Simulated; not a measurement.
# Random alloy of the zinc-blende GaAs-InAs line, x = 0.5 (64 atoms): relaxation and levels of theory

Which bonds does the relaxation leave, and how do the Kohn-Sham gap, forces and pressure change with k-mesh and functional?

Calculated with an electronic-structure code: Kohn-Sham DFT, PBE, PAW (set soft_2), plane waves; cutoff 420 eV, Γ point, fermi-dirac smearing of 0.025 eV.

In doubt: the hybrid run may have settled on a false gap or state (in some of the runs), so the values of those runs are not to be relied on.

**The cell**

The cell holds 64 atoms: 16 In, 32 As and 16 Ga. Cell: a = 11.940 Å, b = 11.940 Å, c = 11.940 Å, α = 90.0°, β = 90.0°, γ = 90.0°. It derives from GaAs (zinc-blende GaAs-InAs) and InAs, repeated 2×2×2. Zinc-blende GaAs-InAs: 64 atoms, 16 of 32 Ga sites given to In at random, cell and internal coordinates interpolated linearly between the end members (Vegard's rule); not relaxed, displaced by a Gaussian of 0.02 Å. Lattice constants are starting values near those of PBE.

Cell and atoms were relaxed with PBE. The walk converged after 7 steps by the program's count, with a largest force component of 0.0177 eV/Å; it began at an r.m.s. force component of 0.50 eV/Å. The edges went from 11.940, 11.940, 11.940 to 12.023, 11.989, 12.007 Å, and the volume from 26.597 to 27.038 Å³ an atom (+1.7 %).

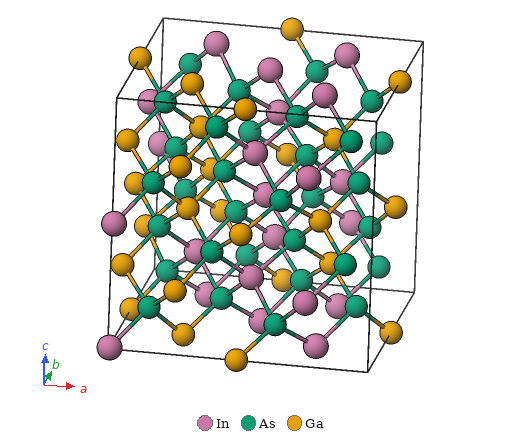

The relaxed cell. Some periodic images of atoms are drawn too.

The input of the reference single point:

```yaml
crystal:
  lattice:
    - [12.02237, 0.0603, -0.04121]
    - [0.0603, 11.9883, 0.05591]
    - [-0.04121, 0.05591, 12.00701]
  atoms:
    - { symbol: In, position: [0.0063, 0.00404, 0.00415] }
    - { symbol: As, position: [0.13002, 0.13376, 0.13477] }
    - { symbol: Ga, position: [0.00336, 0.25326, 0.25414] }
    - { symbol: As, position: [0.11887, 0.36812, 0.38302] }
    [... 58 atom lines left out ...]
    - { symbol: In, position: [0.7532, 0.74514, 0.49829] }
    - { symbol: As, position: [0.87539, 0.87672, 0.623] }
kpoints:
  mp_grid: { grid: [1, 1, 1] }
hamiltonian:
  xc: pbe
scf:
  occupations: { method: fermi_dirac, width: 0.025 }
output:
  forces: true
  stress: true
  populations: true
  dos:
    method: { smearing: { sigma: 0.08 } }
    de: 0.05
    projected: { site_lists: { As: [As], Ga: [Ga], In: [In] } }
  eigenvalues: true
  write_density: true
  write_potential: true
  volumetric_format: npy
```

**Bonds after relaxation**

Bonds by pair of elements; cutoffs follow the first minimum of g(r), held within bounds set by covalent radii, and pairs that aren't listed don't count as bonded:

```tsv
pair A-B	cutoff (Å)	bonds	mean length (Å)	spread (Å)	shortest (Å)	B about A	A about B
As-Ga	2.98	64	2.53	0.019	2.50	2	4
As-In	3.08	64	2.67	0.014	2.64	2	4
```

How many atoms have how many bonded neighbours:

```tsv
element	mean	4
As	4	32
Ga	4	16
In	4	16
```

**Levels of theory**

Single points at the relaxed geometry:

```
functional  k-mesh  Kohn-Sham gap (eV)  pressure (GPa)  r.m.s. force component (eV/Å)  SCF cycles     time
       PBE   1×1×1               0.134           -0.01                          0.007           8     45 s
       PBE   2×2×2               0.164           -0.91                          0.076           9  8.1 min
    r2SCAN   1×1×1             0.115 †           -2.30                          0.019           9     91 s
    PBEsol   1×1×1               0.134           -2.55                          0.010           8     42 s
```

The gap is that between the highest filled and lowest empty Kohn-Sham level on the run's k-points; † or a dash marks runs with no clear gap, where levels at the Fermi energy are far from full or empty or nearly touch. Cutoffs: 420 eV for PBE and PBEsol; 500 eV for r2SCAN. Times come from shared hosts and are rough.

**Findings**

The Kohn-Sham gap is 0.13 eV with PBE on the 1×1×1 mesh and 0.16 eV on 2×2×2. On the reference's mesh the gap changes with PBEsol by under 0.01 eV. Against the reference the pressure changes with r2SCAN by -2.3 GPa and PBEsol by -2.5 GPa; a negative change means a smaller volume than PBE would take. The denser mesh moves the energy by -71.0 meV/atom and the pressure by -0.90 GPa, so the reference mesh, on which the relaxation ran, isn't converged. On it the r.m.s. force component is 0.076 eV/Å against 0.007, so the geometry is at rest on the reference mesh alone.

Limits: 1 converged run is left out of the tables as doubtful: HSE06 on 1×1×1 (the hybrid may have settled on a false gap or state). All single points share the geometry relaxed with PBE. One random arrangement of the atoms on their sites. In some runs the program notes that it cut back its work space to fit the memory limit. Spin–orbit coupling is left out; it splits the top valence bands of compounds with Ge, As, Se, Sb or Te and narrows their gaps.

Wall times in the study that this comes from, which may hold more runs than are used here (InGaAs2, 64 atoms), all on 4 threads of Arm Neoverse V1, shared host:

| run | level | k-mesh | cutoff | wall time |
| --- | --- | --- | --- | --- |
| SCF | PBE | 1×1×1 | 420 eV | 31 s |
| cell relaxation | PBE | 1×1×1 | 420 eV | 4.2 min |
| SCF and DOS | PBE | 1×1×1 | 420 eV | 45 s |
| SCF and DOS | PBE | 2×2×2 | 420 eV | 8.1 min |
| SCF and DOS | HSE06 | 1×1×1 | 420 eV | 21 min |
| SCF and DOS | r2SCAN | 1×1×1 | 500 eV | 91 s |
| SCF and DOS | PBEsol | 1×1×1 | 420 eV | 42 s |

[Logs are printed without paths, hosts, clocks, repeated set-up lines and the standing remarks that a program may print on its own settings, such as how far it seeks lower states.]

[Hosts, paths, dates, database ids (printed as entryN), source tags and the programs' standing remarks are cut or masked in the printed files.]
